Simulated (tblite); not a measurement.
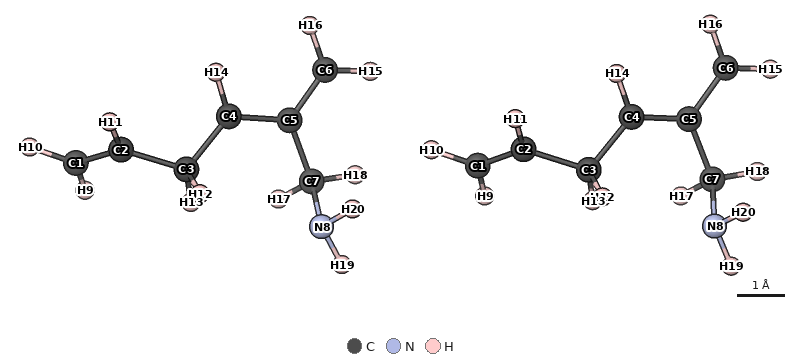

Two geometries of C7H12N (multiplicity 2), drawn at one scale. One is the start of a relaxation, the other its converged end. A ball-and-stick model, seen face on.

Computed with GFN2-xTB geometry optimisation, gas phase (tblite 0.8.0). 

Which one is relaxed?

The right one is the relaxed one. The energy falls by 0.175 eV in 80 geometry steps. H19 moves most after the best rigid fit: 0.24 Å. Largest moves by element: H 0.24 Å, N 0.15 Å, C 0.10 Å. Among the contacts that change: C4–C5 1.451 → 1.385 Å, C5–C6 1.342 → 1.373 Å, C1–C2 1.343 → 1.319 Å, C2–H11 1.097 → 1.083 Å. Among the angles between lasting bonds that change: N8–C7–H18 108.9° → 113.0°, N8–C7–H17 109.9° → 107.3°, H9–C1–H10 118.3° → 116.1°.

The GFN2-xTB geometry optimisation behind this (20 atoms in its input) needed 0.5 s of wall time on one thread of Arm Neoverse V1, with a peak memory of 0.18 GiB. The host was shared with other jobs, which can slow a run.
